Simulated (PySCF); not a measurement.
# C5H3F3: the cost of one run

Computed with PySCF 2.14.0, with density-fitted response routines of our own, on a single molecule in the gas phase. Atoms count from 0, in the outputs and in this text.

### 1 The molecule as given

11 atoms, charge 0, multiplicity 1; geometry from: GFN2-xTB. The atoms were then displaced at random by about 0.01 Å, so the start is not that level's minimum.

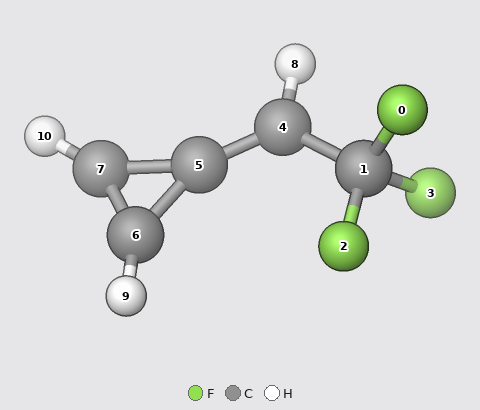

The starting geometry (fluorine green, carbon grey, hydrogen white), atoms numbered; sticks join atoms by distance.

### 2 Geometry optimisation at PBE0-D3(BJ)/def2-SVP

What the job is given:

```
{"job": {"xc": "PBE0", "basis": "def2-SVP", "d3": "d3bj", "grid": 1, "shake": 0.01, "kind": "geom"}, "charge": 0, "multiplicity": 1}
F     -2.515540    -0.830430    -0.322330
C     -1.296260    -0.521760    -0.764770
F     -1.320120     0.783650    -1.095700
F     -1.123710    -1.190600    -1.927830
C     -0.241650    -0.872650     0.218950
C      0.577280     0.047750     0.713140
C      1.084370     1.391380     0.811810
C      1.687070     0.473540     1.546770
H     -0.204210    -1.898860     0.532260
H      0.983790     2.399020     0.498330
H      2.407100     0.193110     2.268210
```

Launch:

```bash
> OMP_NUM_THREADS=1 python probes_run.py task.json out
```

One launch serves the whole session: the jobs run in the order shown.

Q: Estimate the wall time and peak memory of this first job on 1 thread of Arm Neoverse V2, shared host.

About 58 s, with a peak of 0.49 GiB.
